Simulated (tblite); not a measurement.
## Run report: C$_{2}$H$_{7}$InO$_{2}$, geometry relaxation

The run: geometry relaxation of C$_{2}$H$_{7}$InO$_{2}$. Method and program: GFN2-xTB, R-SCC (tblite 0.8.0).

The geometry comes from this level: GFN2-xTB.

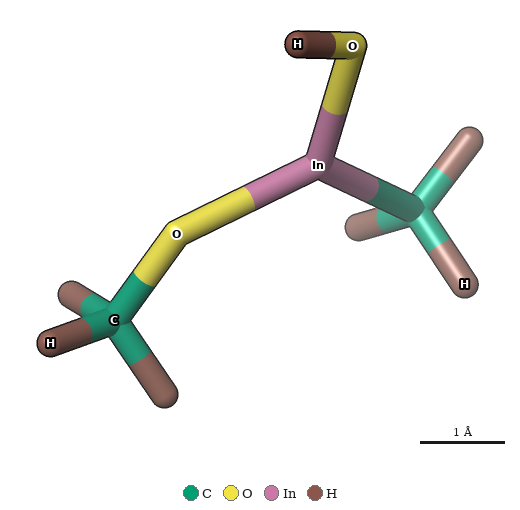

The starting structure (stick view, seen at a tilt). Sticks mark near contacts. Bond lengths as drawn: C–H 1.08 to 1.10 Å, C–In 2.23 Å, C–O 1.40 Å, H–O 0.96 Å and In–O 1.95 to 2.02 Å.

Input (calc.py):
```python
import json
import numpy as np
from ase.io import read
from tblite.ase import TBLite
from ase.units import kcal, mol as mol_
from ase.units import Debye
from ase.optimize import MDMin

mol = read("geom.xyz")
start = mol.get_positions()

mol.calc = TBLite(method="GFN2-xTB", verbosity=0)
opt = MDMin(mol, trajectory="opt.traj", logfile="-")
done = opt.run(fmax=0.05, steps=300)
print("converged:", done, "after", opt.nsteps, "steps")
print(f"E: {mol.get_potential_energy() / (kcal / mol_):.6f} kcal/mol")
print(f"Dipole: {np.linalg.norm(mol.get_dipole_moment()) / Debye:.4f} D")
for a, q in zip(mol, mol.get_charges()):
    print(f"{a.symbol}{a.index + 1} {q:+.4f}")
print("Final positions (angstrom):")
for a in mol:
    print(f"{a.symbol:<2} {a.x:12.6f} {a.y:12.6f} {a.z:12.6f}")
print(f"largest displacement {np.linalg.norm(mol.positions - start, axis=1).max():.4f} angstrom")
json.dump(dict(energy=mol.get_potential_energy(), forces=mol.get_forces().tolist(), dipole=mol.get_dipole_moment().tolist(), charges=mol.get_charges().tolist(),
               symbols=mol.get_chemical_symbols(), start=start.tolist(), final=mol.positions.tolist(), success=bool(done)), open("results.json", "w"))
```

File geom.xyz:
```
12

C     -1.496850    -0.124540     1.686000
O     -0.413270     0.683830     1.318290
In     0.745120     0.531620    -0.324320
C      0.692470    -0.992360    -1.947680
O      1.983120     2.032920    -0.190650
H     -1.787690     0.167230     2.700560
H     -2.358820     0.020740     1.025650
H     -1.240110    -1.189800     1.697200
H     -0.341250    -1.184480    -2.215800
H      1.245270    -0.573860    -2.779040
H      1.169910    -1.895840    -1.582110
H      1.802100     2.524530     0.611890
```

Run on 1 thread of Arm Neoverse V1, 24 GiB of memory available, shared host.

Command:
```bash
python calc.py
```

The program's output:
```
Step     Time          Energy          fmax
MDMin:    0 19:00:24     -467.653513        0.014346
converged: True after 0 steps
E: -10784.346282 kcal/mol
Dipole: 3.6479 D
C1 +0.0581
O2 -0.4112
In3 +0.3299
C4 -0.1479
O5 -0.5127
H6 +0.0473
H7 +0.0257
H8 +0.0259
H9 +0.0870
H10 +0.0906
H11 +0.0862
H12 +0.3213
Final positions (angstrom):
C     -1.496850    -0.124540     1.686000
O     -0.413270     0.683830     1.318290
In     0.745120     0.531620    -0.324320
C      0.692470    -0.992360    -1.947680
O      1.983120     2.032920    -0.190650
H     -1.787690     0.167230     2.700560
H     -2.358820     0.020740     1.025650
H     -1.240110    -1.189800     1.697200
H     -0.341250    -1.184480    -2.215800
H      1.245270    -0.573860    -2.779040
H      1.169910    -1.895840    -1.582110
H      1.802100     2.524530     0.611890
largest displacement 0.0000 angstrom
```

Summary:

- outcome: converged
- total energy: −17.185950 hartree
- largest force: 0.014 eV/Å
- dipole moment: 3.65 D
- wall time: 0.62 s
- peak memory: 0.11 GiB

Settings chosen away from the usual ones: optimiser.
